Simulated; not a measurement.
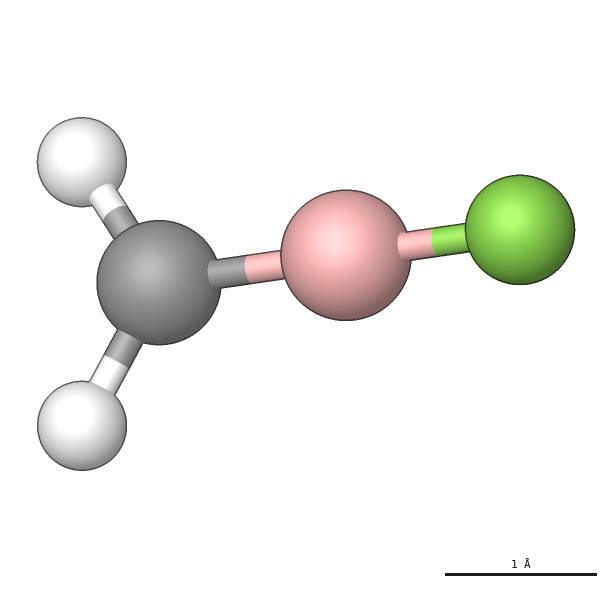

Rendered structure (ball-and-stick style). Every bond is drawn as one stick, whatever its order. Colours: boron pink, carbon grey, fluorine green, hydrogen white.

The computed structure is the end point of a PBE0-D4/def2-TZVP optimisation.

> What is the molecular formula?

CH₂BF, 5 atoms: 1 carbon, 2 hydrogen, 1 boron and 1 fluorine.

> How many bonds of each kind are drawn?

2 C–H, 1 C–B, 1 B–F. Sticks follow a distance rule.

The PBE0-D4/def2-TZVP relaxation behind this (5 atoms in its input) took 9 s (wall time) on 2 threads of Arm Neoverse V1. The host was shared, and the program was a development build.
